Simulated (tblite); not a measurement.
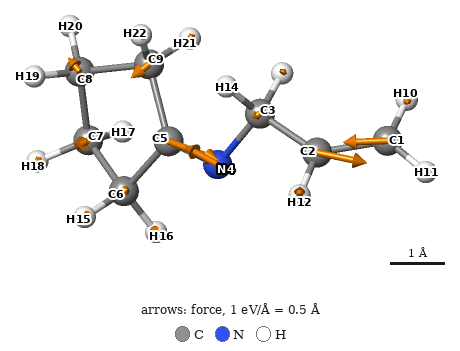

Starting geometry of C₈H₁₃N with the computed forces as orange arrows. A ball-and-stick model, seen from a free direction.

Computed with GFN2-xTB geometry optimisation, gas phase (tblite). 

Is this structure relaxed? If not, where do the atoms go?

Answer. It isn't relaxed: the largest force vector, on a C atom, is 2.54 eV/Å. The final displacements have little in common with the starting forces (cosine between the two patterns 0.07). Over 136 geometry steps the energy falls by 0.140 eV. The largest move after the best rigid fit is that of an H atom, 0.73 Å. By element the largest moves are H 0.73 Å, C 0.25 Å, N 0.15 Å. Near-neighbour distances that change, for instance: C–N 1.287 → 1.255 Å, C–C 1.348 → 1.319 Å, C–C 1.481 → 1.499 Å, C–H 1.094 → 1.080 Å. Bond angles that change, for instance: C–C–C 112.3° → 109.0°, C–N–C 118.9° → 122.2°, N–C–C 126.2° → 129.4°.

The GFN2-xTB geometry optimisation behind this (22 atoms in its input) took 1 s of wall time on one thread of Arm Neoverse V1, with a peak memory of 0.18 GiB. The host was shared with other jobs, which can slow a run.
